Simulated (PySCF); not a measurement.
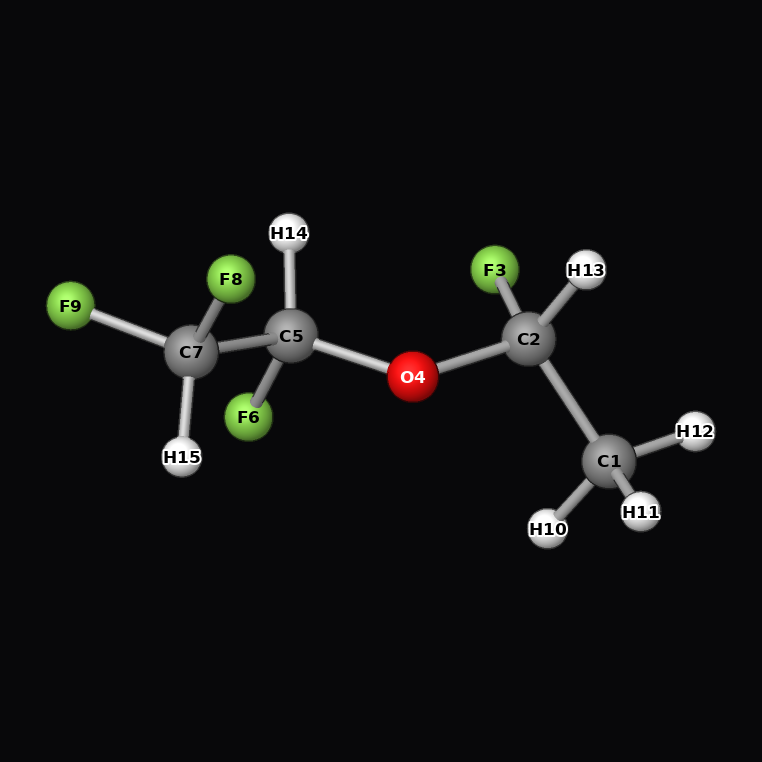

The questions are on isotropic NMR shieldings of the H atoms. Geometry: an image of a reaction path computed with GFN2-xTB, not a minimum. Method: GIAO PBE0/pcSseg-1 NMR shielding, non-relativistic, gas phase (PySCF 2.14.0).

Q: Which H atom is the most shielded (lowest chemical shift)?

A: H11 (30.16 ppm).

Q: Which H atom is the least shielded (highest chemical shift)?

A: H13 (25.50 ppm).

Q: How wide is the range of H shifts?

A: 4.66 ppm.

List the isotropic NMR shieldings of the H atoms.

| atom | σ (ppm) |
| --- | --- |
| H10 | 29.87 |
| H11 | 30.16 |
| H12 | 30.14 |
| H13 | 25.50 |
| H14 | 25.79 |
| H15 | 25.82 |

Cost: the PBE0/pcSseg-1 NMR shielding run behind this (15 atoms in its input) needed 23 s on one thread of Intel Xeon Platinum 8488C, with a peak memory of 0.9 GiB. The host was shared, so the time is rough.
